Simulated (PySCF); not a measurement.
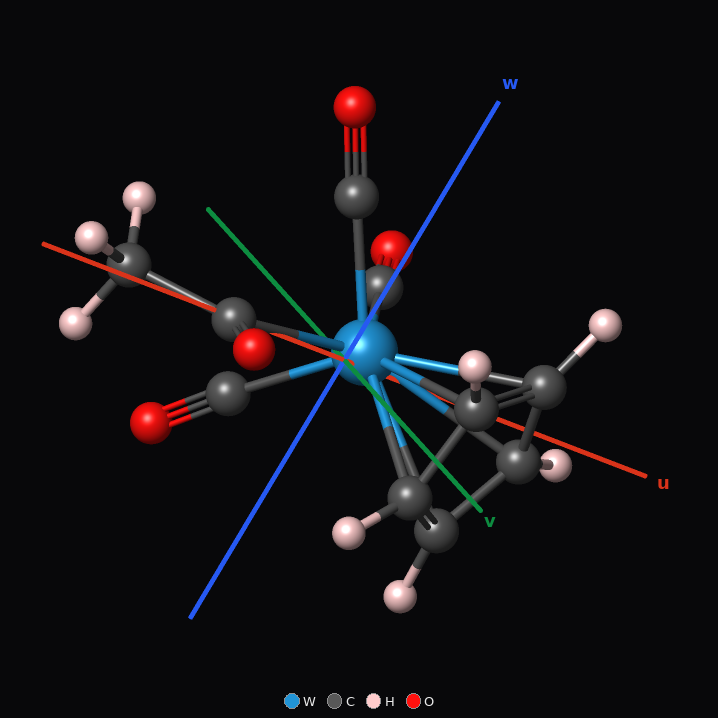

The lines u, v and w are the principal axes of the static dipole polarisability. The species is neutral and a spin singlet. The computed structure is the end point of a PBE0-D3(BJ)/def2-SVP optimisation. No frequency run is at hand to confirm it as a minimum. Method: B3LYP/def2-SVPD, core potentials on W (PySCF 2.14.0).

> Along which axis is the molecule most polarisable, and along which least?

Most along u, least along w.

> Give the three principal values.

u 180.1, v 168.2, w 155.0 bohr³; mean 167.8, anisotropy 21.7 bohr³.

Timing: the TDDFT B3LYP/def2-SVPD run behind this (23 atoms in its input) took 2.1 min of wall time on 2 threads of AMD EPYC 9R45, with a peak memory of 3.1 GiB. The host was shared with other jobs.
